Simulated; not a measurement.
# Electron bands of SnTe by PBEsol and r²SCAN

SnTe (space group Fm3̄m, No. 225), a = 6.376 Å. The same cell and path were run with PBEsol and r²SCAN. Each set has its zero at its own valence-band top.

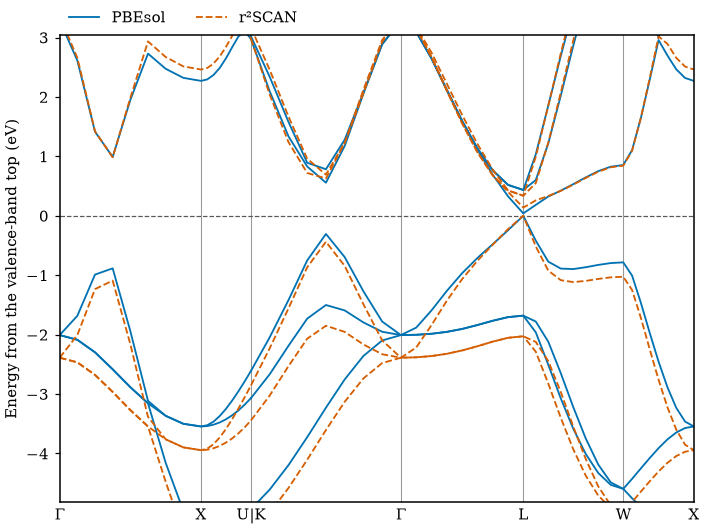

| functional | gap on the path (eV) | smallest vertical gap (eV) | valence top | conduction bottom |
| --- | --- | --- | --- | --- |
| PBEsol | 0.04 | 0.04 | L | L |
| r²SCAN | 0.14 | 0.14 | L | L |

r²SCAN gives the widest gap on this path, 0.14 eV, and PBEsol the narrowest, 0.04 eV: 0.10 eV apart. Both band edges stay at the same points. Spin–orbit coupling is left out; with Te and Sn in the crystal it would split and shift some of these bands, gaps included.

Unless a measurement is named, the values are calculated.

Run times and hardware (SCF, dense-mesh levels and bands, from a saved state, SnTe, 2 atoms, k-mesh 8×8×8), all on 4 threads of Intel Xeon at 2.50GHz (Skylake/Cascade Lake), shared host:

| level | cutoff | dense mesh | wall time |
| --- | --- | --- | --- |
| r2SCAN | 500 eV | 16×16×16 | 11 s |
| PBEsol | 420 eV | 18×18×18 | 7.5 s |

Each time is that of one step. Some steps read the files of earlier runs, which need not all be listed here.
